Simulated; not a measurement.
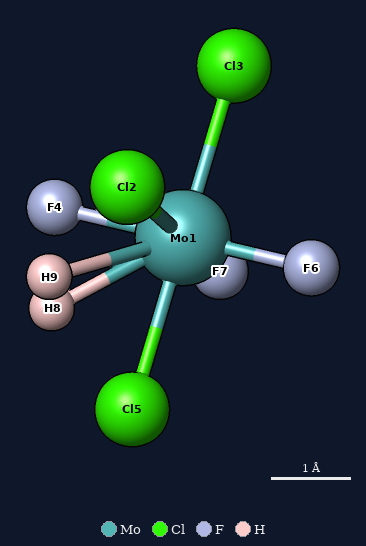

The input geometry (ball-and-stick view, seen at a tilt; atoms are numbered from 1 in the order of the input). Sticks mark near contacts. Bond lengths as drawn: Cl–Mo 2.31 to 2.66 Å, F–Mo 1.77 Å and H–Mo 1.94 to 2.23 Å.

# MoH2Cl3F3: geometry relaxation (part 1 of 2)

The run: geometry relaxation of MoH2Cl3F3. Method and program: RKS revPBE/def2-SVP.

The input holds or restrains some coordinates. It belongs to a series of runs on one base structure; here: pulled along the bonds that form and break, towards end B. Figures and captions count atoms from 1; the log counts them from 0 in places.

**The program's output**
```
The last accepted step is kept in [file] (removed where the run ends without a failure and the disk answers)
Engine: dft, x86_64-unknown-linux-gnu
Functional definition: revPBE
  parameter kappa = 1.245
  parameter beta = 0.06672455060314922
  exchange = pbe_x(kappa = kappa, mu = beta*pi^2/3)
  correlation = pbe_c(beta = beta)
1448 factors; their error is unknown
mean field evaluation 1: about -47573.7586 eV, gradient 6.4e1 eV
mean field evaluation 2: about -47330.0907 eV, gradient 2.8e2 eV
mean field evaluation 4: about -47567.5077 eV, gradient 7.3e1 eV
mean field evaluation 8: about -47581.7628 eV, gradient 2.0e-1 eV
mean field evaluation 16: about -47544.1063 eV, gradient 9.1e1 eV
mean field evaluation 32: about -47581.2316 eV, gradient 2.5e0 eV
mean field -47581.76300552 eV, -1748.5975383756 hartree, gradient 1.8e-5 eV, S^2 0.000000; 4 other end points of the search recorded, 0 dependent functions left out
the calculation of the forces begins
reference -47581.76309568 eV, -1748.5975416888 hartree; 47, 47 occupied and 90, 90 virtual orbitals, 1448 factors
relax step   1: F+E_penalty+E_count = -47581.76300552 eV  Δ(F+E_penalty+E_count) = +0.000e0 eV  max|allowed force component| = 5.477e0 eV/Å  E_restraint = 26.49370792 eV  max|allowed force component, restraints' pulls added| = 3.251e1 eV/Å  Δτ_max = 0.0000 Å  (155 SCF iters, accepted)
  distance Mo 0 - H 7 = 1.9400 Å
  distance H 8 - Cl 1 = 1.8827 Å
  distance Mo 0 - Cl 1 = 2.6600 Å
  distance H 8 - H 7 = 1.0288 Å
these checks for a lower state are left out or cut short: starts, cluster_reference, orbital_swaps, neighbouring_geometries, increment
1448 factors; their error is unknown
mean field -47581.88873058 eV, -1748.6021586863 hartree, gradient 1.4e-5 eV, S^2 0.000000; 0 other end points of the search recorded, 0 dependent functions left out
[... from here on the field's lines of each further geometry are left out, up to the last ...]
relax step   2: F+E_penalty+E_count = -47581.88873058 eV  Δ(F+E_penalty+E_count) = -1.257e-1 eV  max|allowed force component| = 5.749e0 eV/Å  E_restraint = 13.42218602 eV  max|allowed force component, restraints' pulls added| = 2.211e1 eV/Å  Δτ_max = 0.1949 Å  (45 SCF iters, accepted)
relax step   3: F+E_penalty+E_count = -47582.44460940 eV  Δ(F+E_penalty+E_count) = -5.559e-1 eV  max|allowed force component| = 5.290e0 eV/Å  E_restraint = 4.95721504 eV  max|allowed force component, restraints' pulls added| = 1.202e1 eV/Å  Δτ_max = 0.1950 Å  (44 SCF iters, accepted)
relax step   4: F+E_penalty+E_count = -47583.55765321 eV  Δ(F+E_penalty+E_count) = -1.113e0 eV  max|allowed force component| = 2.850e0 eV/Å  E_restraint = 0.62293992 eV  max|allowed force component, restraints' pulls added| = 4.294e0 eV/Å  Δτ_max = 0.1919 Å  (43 SCF iters, accepted)
relax step   5: F+E_penalty+E_count = -47584.12274668 eV  Δ(F+E_penalty+E_count) = -5.651e-1 eV  max|allowed force component| = 7.810e-1 eV/Å  E_restraint = 0.04811458 eV  max|allowed force component, restraints' pulls added| = 1.338e0 eV/Å  Δτ_max = 0.1942 Å  (45 SCF iters, accepted)
relax step   6: F+E_penalty+E_count = -47584.44278790 eV  Δ(F+E_penalty+E_count) = -3.200e-1 eV  max|allowed force component| = 8.735e-1 eV/Å  E_restraint = 0.01547091 eV  max|allowed force component, restraints' pulls added| = 1.189e0 eV/Å  Δτ_max = 0.1990 Å  (41 SCF iters, accepted)
relax step   7: F+E_penalty+E_count = -47584.71075307 eV  Δ(F+E_penalty+E_count) = -2.680e-1 eV  max|allowed force component| = 1.070e0 eV/Å  E_restraint = 0.01072614 eV  max|allowed force component, restraints' pulls added| = 7.583e-1 eV/Å  Δτ_max = 0.1994 Å  (41 SCF iters, accepted)
relax step   8: F+E_penalty+E_count = -47584.91119259 eV  Δ(F+E_penalty+E_count) = -2.004e-1 eV  max|allowed force component| = 8.589e-1 eV/Å  E_restraint = 0.01347693 eV  max|allowed force component, restraints' pulls added| = 4.843e-1 eV/Å  Δτ_max = 0.1956 Å  (43 SCF iters, accepted)
relax step   9: F+E_penalty+E_count = -47585.03842483 eV  Δ(F+E_penalty+E_count) = -1.272e-1 eV  max|allowed force component| = 9.126e-1 eV/Å  E_restraint = 0.02237556 eV  max|allowed force component, restraints' pulls added| = 4.864e-1 eV/Å  Δτ_max = 0.1958 Å  (40 SCF iters, accepted)
relax step  10: F+E_penalty+E_count = -47585.04316760 eV  Δ(F+E_penalty+E_count) = -4.743e-3 eV  max|allowed force component| = 1.154e0 eV/Å  E_restraint = 0.00648110 eV  max|allowed force component, restraints' pulls added| = 6.394e-1 eV/Å  Δτ_max = 0.1922 Å  (44 SCF iters, accepted)
relax step  11: F+E_penalty+E_count = -47585.07348608 eV  Δ(F+E_penalty+E_count) = -3.032e-2 eV  max|allowed force component| = 9.260e-1 eV/Å  E_restraint = 0.01411973 eV  max|allowed force component, restraints' pulls added| = 2.361e-1 eV/Å  Δτ_max = 0.1404 Å  (42 SCF iters, accepted)
relax step  12: F+E_penalty+E_count = -47585.07738892 eV  Δ(F+E_penalty+E_count) = -3.903e-3 eV  max|allowed force component| = 9.439e-1 eV/Å  E_restraint = 0.01402186 eV  max|allowed force component, restraints' pulls added| = 1.554e-1 eV/Å  Δτ_max = 0.0560 Å  (36 SCF iters, accepted)
the calculation of the forces begins
reference -47585.08408218 eV, -1748.7195856917 hartree; 47, 47 occupied and 90, 90 virtual orbitals, 1448 factors
relax step  13: F+E_penalty+E_count = -47585.08399137 eV  Δ(F+E_penalty+E_count) = -6.602e-3 eV  max|allowed force component| = 8.921e-1 eV/Å  E_restraint = 0.01801798 eV  max|allowed force component, restraints' pulls added| = 3.896e-2 eV/Å  Δτ_max = 0.1106 Å  (36 SCF iters, accepted)
  distance Mo 0 - H 7 = 1.6504 Å
  distance H 8 - Cl 1 = 1.3376 Å
  distance Mo 0 - Cl 1 = 3.5097 Å
  distance H 8 - H 7 = 1.8664 Å
1448 factors; their error is unknown
mean field evaluation 160: about -47578.7087 eV, gradient 1.1e1 eV
```

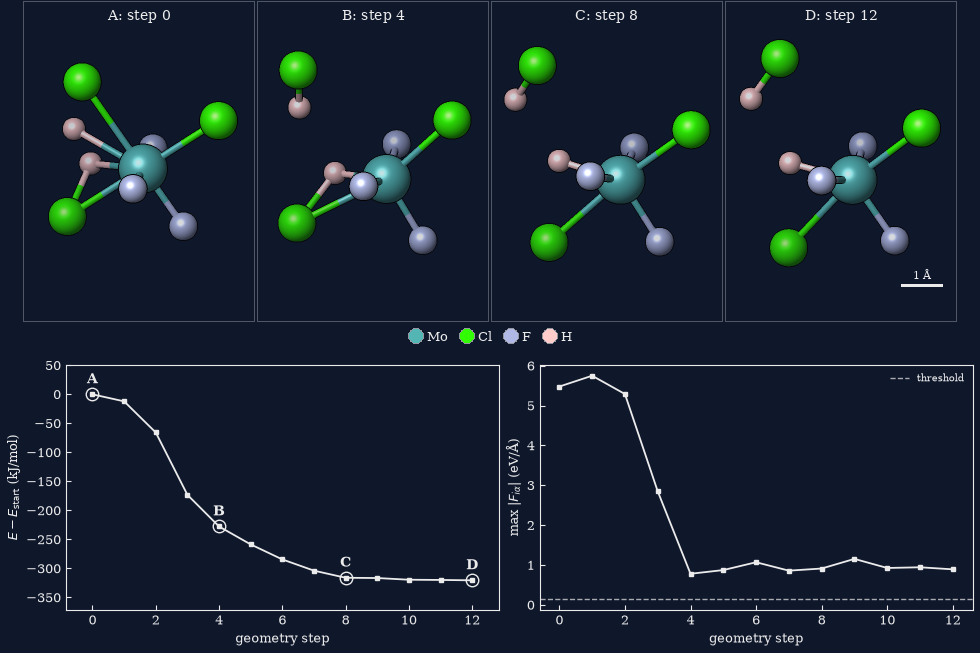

Frames of the restrained relaxation (ball-and-stick view, seen at a tilt) above the curves, on which the letters mark them (the first geometry is step 0 here and step 1 in the log).

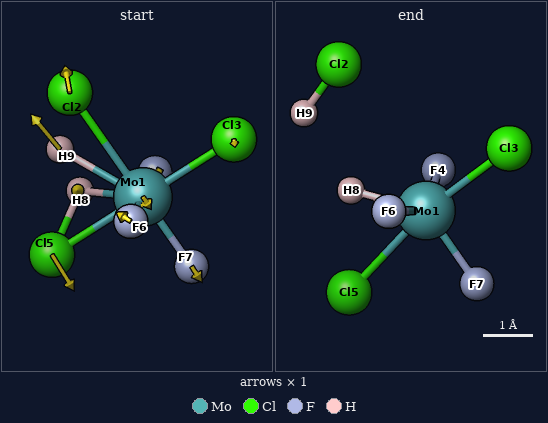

Before (left) and after (right) the restrained relaxation, at one scale (ball-and-stick view, seen at a tilt). The yellow arrows give the displacements, at true length. H9 moves most after the best rigid fit: 1.07 Å. By element the largest moves are H 1.07 Å, Cl 0.96 Å, F 0.44 Å, Mo 0.38 Å. Distances before and after: Mo1–H9 2.232 → 3.247 Å, Mo1–Cl2 2.660 → 3.510 Å, Cl2–H9 1.883 → 1.338 Å, Cl5–H8 1.646 → 2.133 Å. New bonds form: Cl2–H9 (1.88 → 1.34 Å). Bonds break: Mo1–Cl2 (2.66 → 3.51 Å). Among the angles that change: F6–Mo1–H8 128.8° → 80.2°, F4–Mo1–F6 180.0° → 149.6°, F4–Mo1–H8 51.2° → 78.7°. After 12 geometry steps the energy has fallen by 320.4 kJ/mol. Largest force component: 5.5 eV/Å at the start, 0.89 eV/Å at the end. (Atoms are counted from 1 in the order of the input.)

```
mean field -47585.08399137 eV, -1748.7195823546 hartree, gradient 2.9e-5 eV, S^2 0.000000; 2 other end points of the search recorded, 0 dependent functions left out
the calculation of the forces begins
reference -47585.08408218 eV, -1748.7195856917 hartree; 47, 47 occupied and 90, 90 virtual orbitals, 1448 factors
Total energy: -47585.08408218 eV, -1748.7195856917 hartree
Atom 0 at    -0.047408     0.125682    -0.363897 Å, force     0.205647    -0.025309    -0.220787 eV/Å
Atom 1 at     0.109840     0.597923     3.110369 Å, force    -0.886035     0.045575    -0.350544 eV/Å
Atom 2 at     2.257878    -0.077569    -0.189425 Å, force     0.000831     0.003636     0.001403 eV/Å
Atom 3 at     0.113548     1.939137    -0.076691 Å, force     0.016318     0.021620     0.006578 eV/Å
Atom 4 at    -2.419325     0.106483    -0.918277 Å, force    -0.032257     0.016663    -0.014973 eV/Å
Atom 5 at    -0.178929    -1.584535     0.309809 Å, force     0.032597    -0.038023     0.038962 eV/Å
Atom 6 at    -0.059137     0.078212    -2.214879 Å, force    -0.000444    -0.010394    -0.006143 eV/Å
Atom 7 at    -1.188420     0.371809     0.802856 Å, force    -0.228710     0.018545     0.035816 eV/Å
Atom 8 at    -1.140047     0.685259     2.642135 Å, force     0.892052    -0.032313     0.509687 eV/Å
Dipole moment:    -0.065359     0.067448     0.392200 e Å
```

**Trajectory as extended XYZ (Å, eV, eV/Å), 12 of the 13 frames kept, from step=1 to step=13**
```
9
Properties=species:S:1:pos:R:3:forces:R:3 step=1 energy=-47581.76301
Mo    0.0000    0.0000    0.0000    2.0074  -0.0058   4.6521
Cl    0.0000    0.0000    2.6600   -0.0455   0.1286  -0.3179
Cl    2.3100    0.0000    0.0000    0.2329   0.0082   0.1638
F     0.0000    1.7700    0.0000    1.8776   5.4773  -1.5856
Cl   -2.3100    0.0000    0.0000   -4.2762  -1.4194  -1.9060
F     0.0000   -1.7700    0.0000   -0.3788  -3.0736   0.3761
F     0.0000    0.0000   -1.7700   -0.2566   0.0542  -3.3188
H    -1.3830    1.2152    0.6117   -0.4094  -0.5322   2.0424
H    -1.1690    1.0272    1.6003    1.2485  -0.6372  -0.1061
9
Properties=species:S:1:pos:R:3:forces:R:3 step=2 energy=-47581.88873
Mo   -0.0221    0.0260   -0.0806    2.4332  -1.7045   5.7493
Cl   -0.0501    0.0448    2.7733   -0.9200   0.9047  -1.2109
Cl    2.3096    0.0004    0.0005    0.0142   0.0517   0.1064
F     0.0151    1.8097   -0.0171    1.6597   5.2962  -1.1039
Cl   -2.3444   -0.0122   -0.0176   -3.6209  -0.7143  -1.2690
F    -0.0040   -1.7807    0.0003   -0.3924  -1.6923   0.5947
F    -0.0022    0.0010   -1.8129   -0.3935   0.2882  -4.7956
H    -1.3704    1.1976    0.4959   -0.3956  -1.1612   1.4213
H    -1.0836    0.9559    1.7603    1.6154  -1.2684   0.5075
9
Properties=species:S:1:pos:R:3:forces:R:3 step=3 energy=-47582.44461
Mo   -0.0331    0.0406   -0.1646    2.4343  -2.0927   5.2903
Cl   -0.1095    0.0977    2.8872   -1.4293   1.3181  -1.8290
Cl    2.3086    0.0013    0.0013   -0.1680   0.0584   0.1008
F     0.0332    1.8618   -0.0258    1.4557   4.1607  -0.6109
Cl   -2.3818   -0.0147   -0.0270   -2.9436  -0.5556  -0.7569
F    -0.0088   -1.7909    0.0099   -0.3500  -0.7655   0.7226
F    -0.0089    0.0070   -1.8809   -0.4776   0.5257  -5.2458
H    -1.3521    1.1565    0.3815   -0.1484  -1.2188   0.7799
H    -0.9997    0.8830    1.9205    1.6270  -1.4302   1.5491
9
Properties=species:S:1:pos:R:3:forces:R:3 step=4 energy=-47583.55765
Mo   -0.0167    0.0437   -0.2768    1.4050  -1.1162   2.4202
Cl   -0.1946    0.1709    3.0390   -0.7653   0.7155  -1.2891
Cl    2.3056    0.0032    0.0041   -0.3295   0.0346   0.0754
F     0.0805    1.9393   -0.0347    1.0338   1.5077  -0.2999
Cl   -2.4488   -0.0304   -0.0373   -1.4698  -0.4965  -0.3859
F    -0.0214   -1.7986    0.0382   -0.1571   0.1874   0.5555
F    -0.0355    0.0381   -2.0286   -0.3965   0.5372  -2.8499
H    -1.2852    1.0450    0.3042   -0.0291  -0.7155   0.4532
H    -0.9359    0.8312    2.0939    0.7084  -0.6542   1.3207
```

Cost: the revPBE/def2-SVP relaxation behind this (9 atoms in its input) took 33 s (wall time) on 4 threads of Intel Xeon Platinum 8259CL (Skylake/Cascade Lake), with a peak memory of 0.25 GiB. Launch command: `dft run input.yaml --threads 4 --pin off --max-ram 5120MiB --backend cpu --events-out ev --progress --plain --runs-dir out`. The host was shared, and the program was a development build.
